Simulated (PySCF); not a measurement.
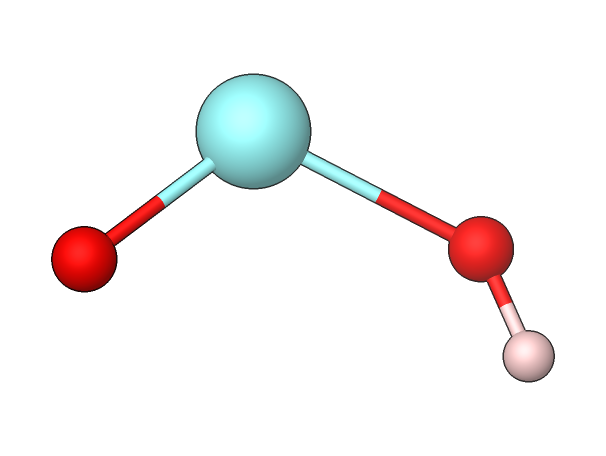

A ball-and-stick model of a molecule. Every bond is drawn as one stick, whatever its order. Colours: yttrium light teal, oxygen red, hydrogen pink.

Charge 0, singlet. The computed structure is the end point of a PBE0/def2-TZVP with core potentials optimisation.

> Which formula does it have?

HO₂Y, 4 atoms: 1 hydrogen, 2 oxygen and 1 yttrium.

> Count the bonded pairs by element.

2 O–Y, 1 O–H. Sticks follow a distance rule.

> How many atoms are distinct by symmetry?

4: 1 Y, 1 O, 1 O, 1 H.

> Give the symmetry (Schoenflies symbol).

Cs.

The parts below concern this one geometry. Atoms keep their numbers from picture to picture.

Vibrations

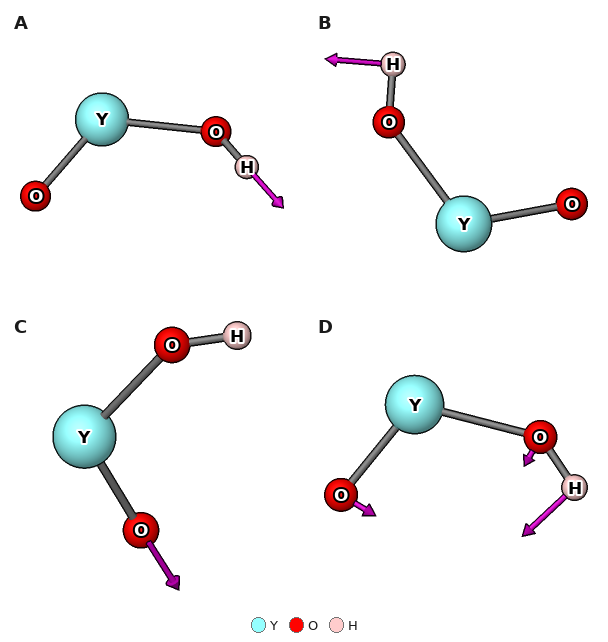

4 normal modes of one molecule or complex, as arrows. Harmonic vibrations computed with RKS-based PBE0, Y def2-TZVP with ECP28, O def2-TZVP, H def2-TZVP; scalar-relativistic core potentials; density fitting (PySCF 2.14.0) at a stationary point of the same level.

> Match the panels to the wavenumbers 159 cm⁻¹, 433 cm⁻¹, 849 cm⁻¹, 3954 cm⁻¹.

A: 3954 cm⁻¹, O–H stretching
B: 433 cm⁻¹, H–O–Y bending
C: 849 cm⁻¹, Y–O stretching
D: 159 cm⁻¹, angle bending

Dipole moment

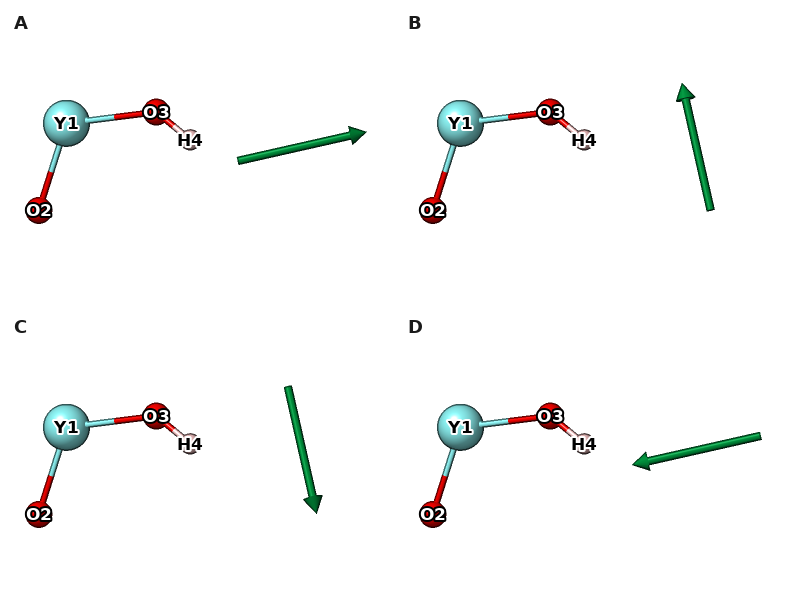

The same molecule four times, each with an arrow. Properties computed with RKS-based PBE0, Y def2-TZVP with ECP28, O def2-TZVP, H def2-TZVP; scalar-relativistic core potentials; density fitting (PySCF 2.14.0).

> Which arrow points along the dipole moment, from the negative to the positive end?

B. The dipole moment is 6.31 D; it points from the side of O2 to the side of Y1 (the outermost atoms at the two ends).

Thermal motion

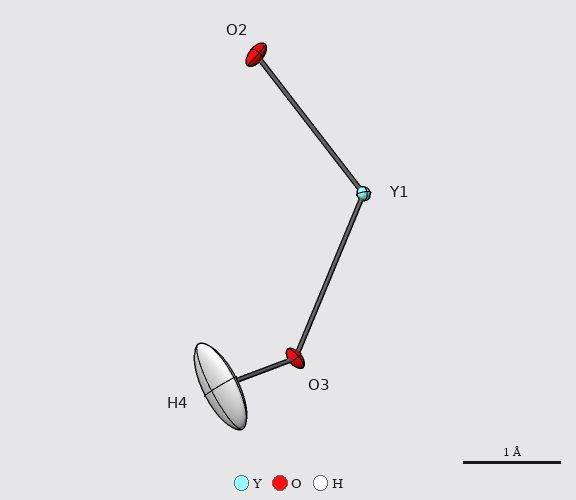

Displacement ellipsoids at the 50 % level, from the internal vibrations of the free molecule (harmonic, no overall translation or rotation; no half-axis is drawn under 0.075 Å). Vibrations computed with RKS-based PBE0, Y def2-TZVP with ECP28, O def2-TZVP, H def2-TZVP; scalar-relativistic core potentials; density fitting (PySCF 2.14.0). Temperature: 400 K.

> Which atom moves most?

H4, with U_eq = 0.0502 Å².

> Does H4 move more along its bond or across it?

Across it: the root-mean-square amplitude is 0.079 Å along the bond and up to 0.319 Å across, since bending and torsion are softer than stretching.

List U_eq and the three principal root-mean-square amplitudes for each kind of atom.

```tsv
atom	U_eq (Å²)	rms amplitudes (Å)
Y1	0.00024	0.002, 0.008, 0.025
O2	0.0041	0.005, 0.034, 0.106
O3	0.0029	0.020, 0.042, 0.081
H4	0.0502	0.076, 0.208, 0.319
```

The search tried a few shapes and spins; others may lie lower.

Run time: the PySCF run behind this (4 atoms in its input) took 82 s of wall time on 2 threads of Arm Neoverse N1. The host was shared with other jobs.
